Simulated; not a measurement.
# C$_{2}$H$_{9}$N$_{3}$Si (SMILES C=N[SiH2]NCN): what the fields show

The calculation's input:

```
crystal:
  periodic: [false, false, false]
  atoms:
    - { symbol: C, position_ang: [0.596, -1.8988, -1.728] }
    - { symbol: "N", position_ang: [1.3233, -0.9558, -1.2534] }
    - { symbol: Si, position_ang: [1.2598, -0.7653, 0.4514] }
    - { symbol: "N", position_ang: [-0.0874, 0.0554, 0.7601] }
    - { symbol: C, position_ang: [-0.4579, 1.3328, 0.2167] }
    - { symbol: "N", position_ang: [-1.7035, 1.6794, 0.883] }
    - { symbol: H, position_ang: [-0.1031, -2.4986, -1.1468] }
    - { symbol: H, position_ang: [0.5695, -1.9962, -2.8374] }
    - { symbol: H, position_ang: [1.2406, -2.0721, 1.1628] }
    - { symbol: H, position_ang: [2.4159, 0.0724, 0.9541] }
    - { symbol: H, position_ang: [-0.2845, 0.1262, 1.7906] }
    - { symbol: H, position_ang: [0.315, 2.0984, 0.5086] }
    - { symbol: H, position_ang: [-0.6404, 1.3506, -0.869] }
    - { symbol: H, position_ang: [-2.3816, 0.9282, 0.6714] }
    - { symbol: H, position_ang: [-2.0835, 2.4927, 0.4652] }
basis:
  gaussian: { orbitals: "6-31G*" }
hamiltonian:
  xc: r2scan
relax:
  f_tol: 0.015
  max_steps: 40
output:
  orbitals: {}
```

Launched as:

```sh
dft run input.yaml --threads 2 --pin off --max-ram 3072MiB --backend cpu --events-out ev --progress --plain --runs-dir out
```

The fields are those of the run's last geometry, not of the input's.

Computed with an electronic-structure code, RKS r2SCAN/6-31G*.

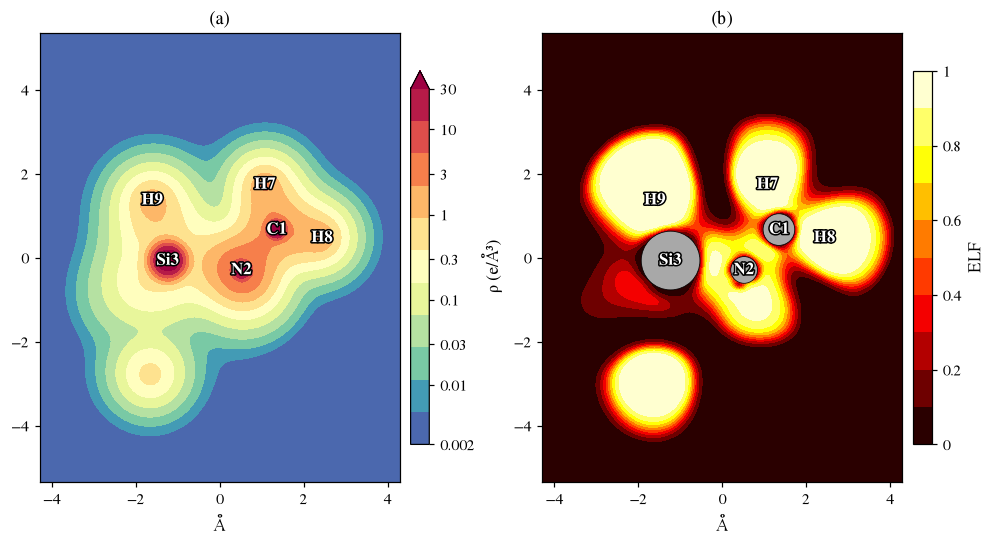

Figure 1. (a) electron density; (b) electron localisation function on the plane of atoms C1, N2 and Si3. Grey discs cover the atomic cores in the ELF map.

**What do the fields say about this system?**

- Atoms in the plane: C, N, Si and H.
- C–N (1.27 Å): ρ at the midpoint is about 2.8 e/Å³; the ELF peaks at about 0.90 between the atoms (a short, multiple covalent bond).
- Si–N (1.77 Å): ρ is about 1 e/Å³ halfway; the ELF peaks at about 0.95 between the atoms: a polar covalent bond.
- C–H (1.11 Å): ρ is about 1.9 e/Å³ halfway; the ELF climbs to about 1 towards the hydrogen, as it does in any bond to H: an ordinary covalent bond to hydrogen.
- Si–H (1.50 Å): ρ is about 0.77 e/Å³ halfway; the ELF climbs to about 1 towards the hydrogen.
- The ELF also peaks beside N2, away from the bonds: lone-pair regions.

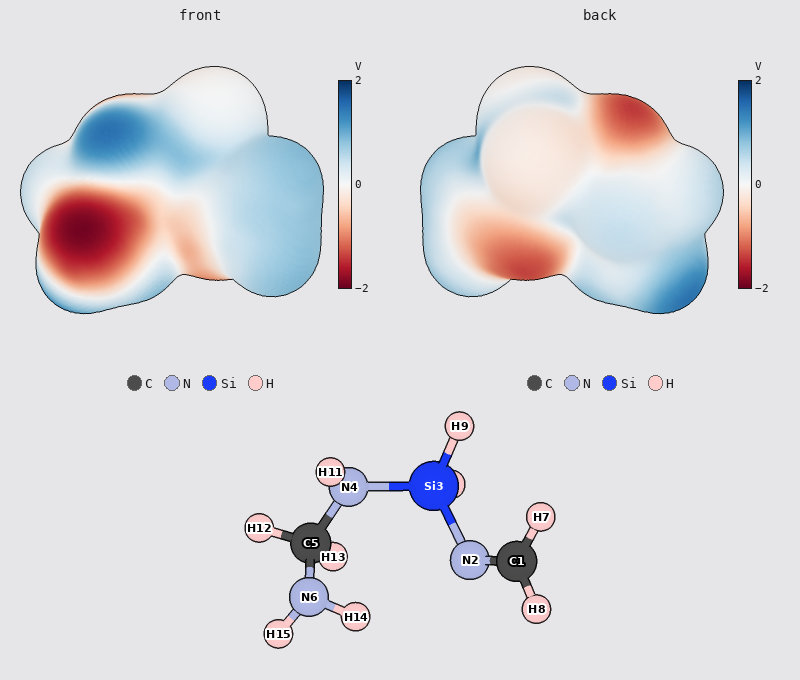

Figure 2. The molecular electrostatic potential painted on the density surface at 0.002 e/bohr³, seen from the front and from behind; red is negative and blue positive. The bare structure is drawn below in the same view.

**Describe the electrostatic potential map.**

The most negative region (about −1.9 V) lies over N6, the most positive (about +1.4 V) over H11 and H15. N6 is a likely acceptor of a hydrogen bond.

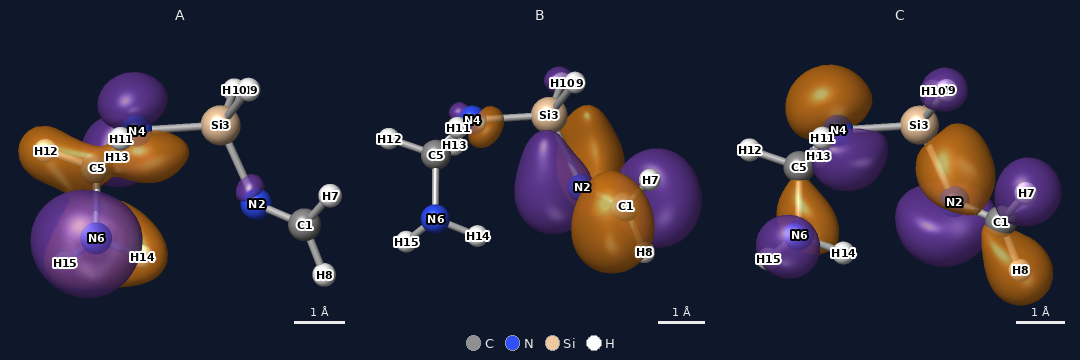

Figure 3. Three frontier orbitals at ±0.1 Å⁻³ᐟ² (orange and purple are the two phases), in no order.

**Which picture is the HOMO−1, the HOMO and the LUMO?**

C is the HOMO−1 (−5.77 eV). It lies mainly on N2 (about 35 %), N4 (about 20 %), N6 (about 10 %), Si3 (about 10 %) and C1 (about 10 %). A is the HOMO (−5.43 eV). Its weight (Hirshfeld) is mainly on N6 (about 60 %), N4 (about 10 %) and C5 (about 10 %). B is the LUMO (−1.54 eV). By Hirshfeld shares it lies mainly on C1 (about 45 %) and N2 (about 35 %); π-antibonding (π*) across C1–N2.

**What is the HOMO–LUMO gap?**

3.89 eV between the orbital energies.

Run time: the r2SCAN/6-31G* relaxation behind this (15 atoms in its input) took 96 s (wall time) on 2 threads of Intel Xeon Platinum 8488C (Sapphire Rapids), with a peak memory of 0.21 GiB. The host was shared, so the time is rough. The program was a development build.
